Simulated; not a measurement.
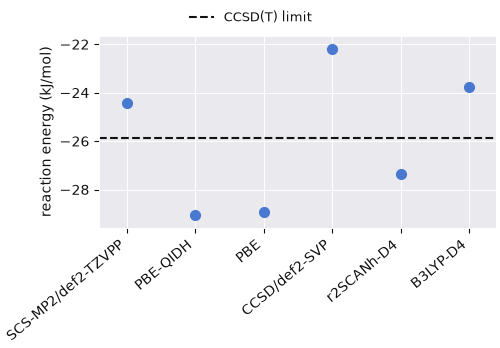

Electronic reaction energy of CH₈BFSi₂ (FB([SiH3])C[SiH3]) + SiH₄ ([SiH4]) → Si₂H₆ ([SiH3][SiH3]) + CH₆BFSi (FBC[SiH3]) (SMILES in brackets) at several levels (functionals in def2-TZVPP unless a basis is named), isolated molecules at PBE0-D4 triple-zeta geometries, minima by their frequencies, no zero-point or thermal terms. The line is frozen-core CCSD(T) at the basis limit (MP2 extrapolated from triple and quadruple zeta, plus CCSD(T) less MP2 in a smaller set). PBE-QIDH holds a correlation term that converges slowly with the basis, so part of the distance to the limit is basis error. No dispersion term is added to PBE-QIDH and PBE. The distance of SCS-MP2/def2-TZVPP and CCSD/def2-SVP to the limit includes basis error.

**Which level comes closest to the line (CCSD(T) limit), and which misses most?**

Closest SCS-MP2/def2-TZVPP (−24.4 kJ/mol), against −25.9 kJ/mol; farthest CCSD/def2-SVP (−22.2 kJ/mol).

**Give the values.**

```csv
level,kJ/mol,less CCSD(T) limit
SCS-MP2/def2-TZVPP,−24.4,1.4
PBE-QIDH,−29.0,−3.2
PBE,−28.9,−3.1
CCSD/def2-SVP,−22.2,3.7
r2SCANh-D4,−27.4,−1.5
B3LYP-D4,−23.8,2.1
CCSD(T) limit,−25.9,0.0
```

Note: one conformer of each flexible molecule.
